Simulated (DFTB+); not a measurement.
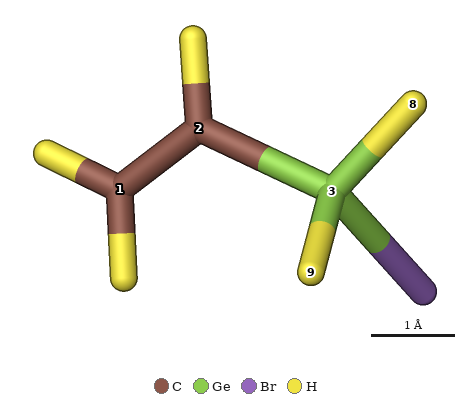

Figure 1. The input geometry (stick view, seen at a tilt; atoms are numbered from 1 in the order of the input). Sticks mark near contacts. Bond lengths as drawn: Br–Ge 2.28 Å, C–C 1.32 Å, C–Ge 1.96 Å, C–H 1.08 Å and Ge–H 1.51 Å.

# C2H5BrGe: geometry relaxation (part 1 of 2)

- system: C2H5BrGe
- method: GFN1-xTB, R-SCC, dispersion built in (DFTB+ 25.1)

The geometry comes from this level: GFN2-xTB.

Input file (dftb_in.hsd):
```
# GFN1-XTB geometry optimisation
Geometry = GenFormat {
  9 C
  C Ge Br H
     1  1     -0.317490      1.562620     -0.169100
     2  1      0.481070      0.540900     -0.430600
     3  2      0.233190     -1.235730      0.356950
     4  3     -1.815230     -2.036170     -0.245370
     5  4     -1.155530      1.469960      0.506300
     6  4     -0.180600      2.534120     -0.619180
     7  4      1.307570      0.660200     -1.118540
     8  4      1.237670     -2.246860     -0.149260
     9  4      0.209360     -1.249040      1.868800
}
Driver = GeometryOptimisation {
  Optimiser = Rational {}
  MaxSteps = 100
  Convergence {
    GradElem = 0.001
  }
  AppendGeometries = Yes
}
Hamiltonian = xTB {
  Method = "GFN1-xTB"
  Charge = 0
}
Analysis {
  PrintForces = Yes
}
Options {
  WriteResultsTag = Yes
}
ParserOptions {
  ParserVersion = 14
}
```

Hardware: 1 thread of Intel Xeon (Granite Rapids), 192 GiB of memory available, shared host.

Run as:
```bash
dftb+ > output.log
```

What the program printed:
```
|  DFTB+ development version (commit: a23bfb2)

Reading input file 'dftb_in.hsd'
Parser version: 14

--------------------------------------------------------------------------------

Processed input in HSD format written to 'dftb_pin.hsd'

Starting initialization...
--------------------------------------------------------------------------------
OpenMP threads:              1
Chosen random seed:          554544006
Current stacksize:           unlimited
Mode:                        Geometry optimisation relaxation
Self consistent charges:     Yes
SCC-tolerance:                 0.100000E-04
Max. scc iterations:                    100
Shell resolved Hubbard:      Yes
Spin polarisation:           No
Nr. of up electrons:            12.000000
Nr. of down electrons:          12.000000
Periodic boundaries:         No
Electronic solver:           Relatively robust
Mixer:                       Broyden mixer
Mixing parameter:                  0.200000
Nr. of chrg. vec. in memory:            100
Max. SCC-cycles:                        100
Max. nr. of geometry steps:             100
tblite library version:      0.3.0
-> parametrization:          GFN1-xTB
-> repulsion:                Yes
-> dispersion:               Yes
-> halogen bonding:          Yes
-> electrostatics:           Yes
   -> isotropic:             Yes
   -> anisotropic:           No
   -> third-order:           Yes
Electronic temperature:              0.950045E-03 H      0.258520E-01 eV
Initial charges:             Set automatically (system chrg:   0.000E+00)
Included shells:             C:  s, p
                            Ge:  s, p, d
                            Br:  s, p, d
                             H:  s, s2
Extra options:
                             Mulliken analysis
                             Force calculation
Force type                   original

--------------------------------------------------------------------------------

***  Geometry step: 0

 iSCC Total electronic   Diff electronic      SCC error
    1   -0.12427801E+02    0.00000000E+00    0.10976235E+01
    2   -0.12613960E+02   -0.12427801E+02    0.79588395E+00
    3   -0.12615571E+02   -0.18615967E+00    0.50452288E+00
    4   -0.12615531E+02   -0.16112410E-02    0.67674939E-01
    5   -0.12616673E+02    0.40869465E-04    0.24244532E-01
    6   -0.12616941E+02   -0.11426262E-02    0.12339191E-01
    7   -0.12617048E+02   -0.26824833E-03    0.38239171E-02
    8   -0.12617051E+02   -0.10683124E-03    0.11992297E-02
    9   -0.12617051E+02   -0.27775874E-05    0.22912678E-03
   10   -0.12617051E+02   -0.13620464E-06    0.90287980E-04
   11   -0.12617051E+02   -0.15761827E-07    0.63010881E-04
   12   -0.12617051E+02    0.49544191E-09    0.36581466E-04
   13   -0.12617051E+02   -0.12711840E-08    0.10121760E-04
   14   -0.12617051E+02   -0.43035087E-09    0.12473763E-05

Total Energy:                      -12.4852794270 H         -339.7417 eV
Extrapolated to 0K:                -12.4852794270 H         -339.7417 eV
Total Mermin free energy:          -12.4852794270 H         -339.7417 eV
Force related energy:              -12.4852794270 H         -339.7417 eV

total energy  -1.2485279E+01 H       energy change -1.2485279E+01 H
gradient norm  3.4999815E-02 H/a0    max. gradient  1.8857786E-02 H/a0
step length    0.0000000E+00 a0      max. step      0.0000000E+00 a0

--------------------------------------------------------------------------------

***  Geometry step: 1

 iSCC Total electronic   Diff electronic      SCC error
    1   -0.12615355E+02    0.00000000E+00    0.15073127E-01
    2   -0.12615426E+02    0.16963781E-02    0.34979236E-02
    3   -0.12615432E+02   -0.71618447E-04    0.19318664E-02
    4   -0.12615433E+02   -0.54662765E-05    0.98956256E-03
    5   -0.12615433E+02   -0.66147931E-06    0.28575229E-03
    6   -0.12615433E+02   -0.67664200E-07    0.80113999E-04
    7   -0.12615433E+02   -0.64700920E-08    0.56634991E-04
    8   -0.12615433E+02   -0.87471896E-09    0.57690915E-05

Total Energy:                      -12.4862430873 H         -339.7680 eV
Extrapolated to 0K:                -12.4862430873 H         -339.7680 eV
Total Mermin free energy:          -12.4862430873 H         -339.7680 eV
Force related energy:              -12.4862430873 H         -339.7680 eV

total energy  -1.2486243E+01 H       energy change -9.6366028E-04 H
gradient norm  2.1531839E-02 H/a0    max. gradient  1.0576811E-02 H/a0
step length    3.4999815E-02 a0      max. step      1.8857786E-02 a0

--------------------------------------------------------------------------------

***  Geometry step: 2

 iSCC Total electronic   Diff electronic      SCC error
    1   -0.12614770E+02    0.00000000E+00    0.24171897E-01
    2   -0.12614971E+02    0.66276137E-03    0.66618133E-02
    3   -0.12614986E+02   -0.20126787E-03    0.37889890E-02
    4   -0.12614988E+02   -0.15117832E-04    0.16675212E-02
    5   -0.12614988E+02   -0.16301014E-05    0.43822635E-03
    6   -0.12614988E+02   -0.22142599E-06    0.19969055E-03
    7   -0.12614988E+02   -0.39624855E-08    0.66668487E-04
    8   -0.12614988E+02   -0.69898007E-08    0.54741905E-05

Total Energy:                      -12.4869002353 H         -339.7858 eV
Extrapolated to 0K:                -12.4869002353 H         -339.7858 eV
Total Mermin free energy:          -12.4869002353 H         -339.7858 eV
Force related energy:              -12.4869002353 H         -339.7858 eV

total energy  -1.2486900E+01 H       energy change -6.5714805E-04 H
gradient norm  7.2811625E-03 H/a0    max. gradient  2.6385050E-03 H/a0
step length    5.9171601E-02 a0      max. step      2.9711275E-02 a0

--------------------------------------------------------------------------------

***  Geometry step: 3

 iSCC Total electronic   Diff electronic      SCC error
    1   -0.12615164E+02    0.00000000E+00    0.87525682E-03
    2   -0.12615164E+02   -0.17548566E-03    0.90296085E-03
    3   -0.12615164E+02   -0.48044602E-06    0.62238949E-03
    4   -0.12615164E+02   -0.42695977E-07    0.13185564E-03
    5   -0.12615164E+02   -0.82217859E-08    0.57233674E-04
    6   -0.12615164E+02   -0.21094166E-08    0.16841596E-04
    7   -0.12615164E+02   -0.13574741E-09    0.35424334E-05

Total Energy:                      -12.4869454383 H         -339.7871 eV
Extrapolated to 0K:                -12.4869454383 H         -339.7871 eV
Total Mermin free energy:          -12.4869454383 H         -339.7871 eV
Force related energy:              -12.4869454383 H         -339.7871 eV

total energy  -1.2486945E+01 H       energy change -4.5202953E-05 H
gradient norm  5.6924917E-03 H/a0    max. gradient  2.6820546E-03 H/a0
step length    8.9803732E-03 a0      max. step      4.0273657E-03 a0

--------------------------------------------------------------------------------

***  Geometry step: 4

 iSCC Total electronic   Diff electronic      SCC error
    1   -0.12616358E+02    0.00000000E+00    0.21675315E-02
    2   -0.12616359E+02   -0.11936137E-02    0.16341861E-02
    3   -0.12616359E+02   -0.12756165E-05    0.56041297E-03
    4   -0.12616359E+02   -0.21463311E-06    0.32093374E-03
    5   -0.12616359E+02   -0.19037588E-07    0.86348673E-04
    6   -0.12616359E+02   -0.11480385E-07    0.14821075E-04
    7   -0.12616359E+02   -0.10728485E-09    0.44649489E-05

Total Energy:                      -12.4870216958 H         -339.7891 eV
Extrapolated to 0K:                -12.4870216958 H         -339.7891 eV
Total Mermin free energy:          -12.4870216958 H         -339.7891 eV
Force related energy:              -12.4870216958 H         -339.7891 eV

total energy  -1.2487022E+01 H       energy change -7.6257516E-05 H
gradient norm  6.3016097E-03 H/a0    max. gradient  2.8285837E-03 H/a0
step length    2.1084185E-02 a0      max. step      9.7485113E-03 a0

--------------------------------------------------------------------------------

***  Geometry step: 5

 iSCC Total electronic   Diff electronic      SCC error
    1   -0.12617898E+02    0.00000000E+00    0.41540857E-02
    2   -0.12617901E+02   -0.15383267E-02    0.15185903E-02
    3   -0.12617902E+02   -0.35501932E-05    0.77878768E-03
    4   -0.12617902E+02   -0.55662694E-06    0.33987802E-03
    5   -0.12617902E+02   -0.38154496E-07    0.10179576E-03
    6   -0.12617902E+02   -0.14068615E-07    0.22143666E-04
    7   -0.12617902E+02   -0.67042727E-09    0.10857908E-04
    8   -0.12617902E+02   -0.41987747E-10    0.17723956E-05

Total Energy:                      -12.4870913764 H         -339.7910 eV
Extrapolated to 0K:                -12.4870913764 H         -339.7910 eV
Total Mermin free energy:          -12.4870913764 H         -339.7910 eV
Force related energy:              -12.4870913764 H         -339.7910 eV

total energy  -1.2487091E+01 H       energy change -6.9680584E-05 H
gradient norm  6.3604496E-03 H/a0    max. gradient  3.3236444E-03 H/a0
step length    2.7136682E-02 a0      max. step      1.1635966E-02 a0

--------------------------------------------------------------------------------

***  Geometry step: 6

 iSCC Total electronic   Diff electronic      SCC error
    1   -0.12618892E+02    0.00000000E+00    0.44592610E-02
    2   -0.12618896E+02   -0.98974813E-03    0.13569971E-02
    3   -0.12618896E+02   -0.39936443E-05    0.72983475E-03
    4   -0.12618896E+02   -0.49071641E-06    0.24456973E-03
    5   -0.12618896E+02   -0.72870117E-07    0.88049509E-04
    6   -0.12618896E+02   -0.61611374E-08    0.12751308E-04
    7   -0.12618896E+02   -0.64811445E-09    0.76282963E-05

Total Energy:                      -12.4871384345 H         -339.7923 eV
Extrapolated to 0K:                -12.4871384345 H         -339.7923 eV
Total Mermin free energy:          -12.4871384345 H         -339.7923 eV
Force related energy:              -12.4871384345 H         -339.7923 eV

total energy  -1.2487138E+01 H       energy change -4.7058150E-05 H
gradient norm  4.6153905E-03 H/a0    max. gradient  2.1071406E-03 H/a0
step length    2.4365066E-02 a0      max. step      1.0480453E-02 a0

--------------------------------------------------------------------------------

***  Geometry step: 7

 iSCC Total electronic   Diff electronic      SCC error
    1   -0.12619004E+02    0.00000000E+00    0.24652914E-02
    2   -0.12619005E+02   -0.10778960E-03    0.58873367E-03
    3   -0.12619005E+02   -0.13528416E-05    0.41497969E-03
    4   -0.12619005E+02   -0.13525300E-06    0.11120969E-03
    5   -0.12619005E+02   -0.25331868E-07    0.34008361E-04
    6   -0.12619005E+02   -0.17787904E-08    0.89634644E-05

Total Energy:                      -12.4871639494 H         -339.7930 eV
Extrapolated to 0K:                -12.4871639494 H         -339.7930 eV
Total Mermin free energy:          -12.4871639494 H         -339.7930 eV
Force related energy:              -12.4871639494 H         -339.7930 eV

total energy  -1.2487164E+01 H       energy change -2.5514876E-05 H
gradient norm  3.4358216E-03 H/a0    max. gradient  1.4151376E-03 H/a0
step length    1.5307647E-02 a0      max. step      6.8600081E-03 a0

--------------------------------------------------------------------------------

***  Geometry step: 8

 iSCC Total electronic   Diff electronic      SCC error
    1   -0.12618616E+02    0.00000000E+00    0.10736365E-02
    2   -0.12618616E+02    0.38989124E-03    0.55888233E-03
    3   -0.12618616E+02   -0.37147522E-06    0.35450455E-03
    4   -0.12618616E+02   -0.30076993E-07    0.71222753E-04
    5   -0.12618616E+02   -0.54726073E-08    0.29625166E-04
    6   -0.12618616E+02   -0.57218408E-09    0.10593621E-04
    7   -0.12618616E+02   -0.58024696E-10    0.67981043E-06

Total Energy:                      -12.4871838959 H         -339.7936 eV
Extrapolated to 0K:                -12.4871838959 H         -339.7936 eV
Total Mermin free energy:          -12.4871838959 H         -339.7936 eV
Force related energy:              -12.4871838959 H         -339.7936 eV

total energy  -1.2487184E+01 H       energy change -1.9946495E-05 H
gradient norm  3.3801329E-03 H/a0    max. gradient  1.1575679E-03 H/a0
step length    1.2757090E-02 a0      max. step      5.5667734E-03 a0

--------------------------------------------------------------------------------

***  Geometry step: 9

 iSCC Total electronic   Diff electronic      SCC error
    1   -0.12617952E+02    0.00000000E+00    0.72671108E-03
    2   -0.12617952E+02    0.66373986E-03    0.62654655E-03
    3   -0.12617952E+02   -0.12029280E-06    0.32741334E-03
    4   -0.12617952E+02   -0.13614082E-07    0.10995769E-03
    5   -0.12617952E+02   -0.21205562E-08    0.39002815E-04
    6   -0.12617952E+02   -0.16481643E-08    0.29491622E-05

Total Energy:                      -12.4872023472 H         -339.7941 eV
Extrapolated to 0K:                -12.4872023472 H         -339.7941 eV
Total Mermin free energy:          -12.4872023472 H         -339.7941 eV
Force related energy:              -12.4872023472 H         -339.7941 eV

total energy  -1.2487202E+01 H       energy change -1.8451346E-05 H
gradient norm  3.1823328E-03 H/a0    max. gradient  1.2686036E-03 H/a0
step length    1.4120610E-02 a0      max. step      5.7098208E-03 a0

--------------------------------------------------------------------------------

***  Geometry step: 10

 iSCC Total electronic   Diff electronic      SCC error
    1   -0.12617472E+02    0.00000000E+00    0.68572167E-03
    2   -0.12617472E+02    0.48021443E-03    0.48974872E-03
    3   -0.12617472E+02   -0.95207941E-07    0.20800044E-03
    4   -0.12617472E+02   -0.21836971E-07    0.10484516E-03
    5   -0.12617472E+02   -0.14517685E-08    0.48382732E-04
    6   -0.12617472E+02   -0.58076743E-09    0.11393277E-04
    7   -0.12617472E+02   -0.15402080E-09    0.22254748E-05

Total Energy:                      -12.4872135969 H         -339.7944 eV
Extrapolated to 0K:                -12.4872135969 H         -339.7944 eV
Total Mermin free energy:          -12.4872135969 H         -339.7944 eV
Force related energy:              -12.4872135969 H         -339.7944 eV

total energy  -1.2487214E+01 H       energy change -1.1249642E-05 H
gradient norm  2.1333751E-03 H/a0    max. gradient  9.3393735E-04 H/a0
step length    1.1005878E-02 a0      max. step      4.5114897E-03 a0

Geometry converged

--------------------------------------------------------------------------------
--------------------------------------------------------------------------------
Pre-SCC initialisation                 +       0.01 ( 18.0%)       0.02 ( 18.3%)
SCC                                    +       0.04 ( 50.7%)       0.04 ( 50.0%)
Post-SCC processing                    +       0.02 ( 30.7%)       0.03 ( 31.7%)
--------------------------------------------------------------------------------
Missing                                +       0.00 (  0.7%)       0.00 (  0.0%)
Total                                  =       0.08 (100.0%)       0.08 (100.0%)
--------------------------------------------------------------------------------
```

Cost: the DFTB+ run behind this (9 atoms in its input) took 0.12 s on one thread of Intel Xeon 6975P-C (Granite Rapids). The machine was shared with other jobs, which can slow a run.
